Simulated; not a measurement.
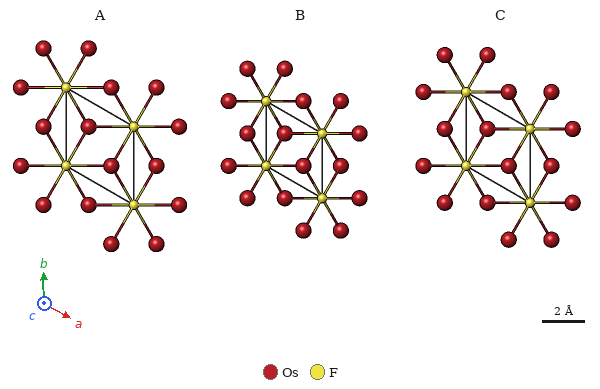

3 geometries from one relaxation of a crystal of OsF (a generated structure, set up in P6_3/mmc) (coarse preliminary run), in shuffled order. Style: ball-and-stick. Shown: the cell of the calculation, along the c axis.

All numbers below come from DFT PBE, scalar-relativistic, plane waves, PAW. Set-up: plane-wave cutoff 420 eV; k-point mesh 6 × 6 × 4; occupations gaussian; smearing width 0.1 eV; collinear spin; cell and atoms relaxed; force threshold 0.04 eV/Å; at most 70 steps.

Q: Put them in the order of the run, from the start to the converged end.

A: B, C, A. They are steps 0, 4, 13, at +842 meV per atom, +306 meV per atom relative to the last. No atom moves by more than 0.005 Å relative to the cell. The volume changes by +13.0 %, with a = b 3.121 → 3.774 Å (+20.9 %), c 5.142 → 3.974 Å (−22.7 %). Among the contacts that change: F–Os 2.213 → 2.395 Å. Bond angles that change, for instance: F–Os–F 89.7° → 104.0°, Os–F–Os 89.7° → 104.0°, Os–F–Os 90.3° → 76.0°. The space group stays P6_3/mmc (No. 194). After 10 accepted moves (13 points after the start) the energy has fallen by 842 meV per atom. All forces vanish by symmetry, so only the cell relaxes. Pressure: 49.32 GPa at the start and 0.11 GPa at the end. The line search rejected the trial step at point 7 of the run. At 2 points the geometry stayed and the basis and grid were re-selected for the new cell (energy shift of 98.0 meV per atom at most each time). The program noted that the starting moments weren't kept. The run may lie on a higher electronic state than the lowest, so the end point isn't shown to be the ground-state structure.

Time and hardware: the PBE cell relaxation behind this (4 atoms in its input) took 58 s of wall time on one thread of Arm Neoverse V1, with a peak memory of 0.32 GiB. The command was `dft run input.yaml --threads 1 --pin off --max-ram 2048MiB --backend cpu --events-out ev --progress --plain --runs-dir out`. The host was shared, and the program was a development build.
